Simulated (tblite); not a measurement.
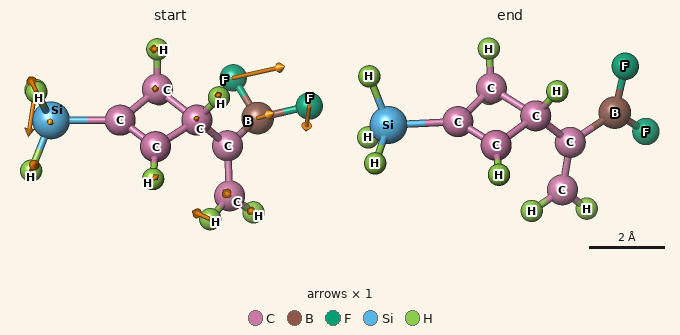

The structure of C6H9BF2Si before (left) and after (right) a relaxation, at one scale. The orange arrows give the displacements, at their true length.

The picture is a ball-and-stick view, seen at a tilt.

Level of theory: GFN2-xTB geometry optimisation, gas phase (tblite 0.8.0). 

Describe what moved and what it gained.

Answer. After 183 geometry steps the energy has fallen by 157.7 kJ/mol. The largest move after the best rigid fit is that of an F atom, 2.09 Å. Largest moves by element: F 2.09 Å, H 1.29 Å, B 0.69 Å, C 0.41 Å, Si 0.19 Å. Some distances before and after: B–F 1.483 → 1.321 Å, B–F 1.445 → 1.321 Å, C–C 1.501 → 1.561 Å, C–C 1.448 → 1.504 Å. Bond angles that change, for instance: C–B–F 113.1° → 123.0°, C–B–F 117.7° → 123.3°, B–C–C 123.7° → 118.0°. Among other motions, torsion angles change about C–Si by about 40°, C–C by about 30°. Cost: 2.8 s on 1 thread of Arm Neoverse N1, on a shared host.
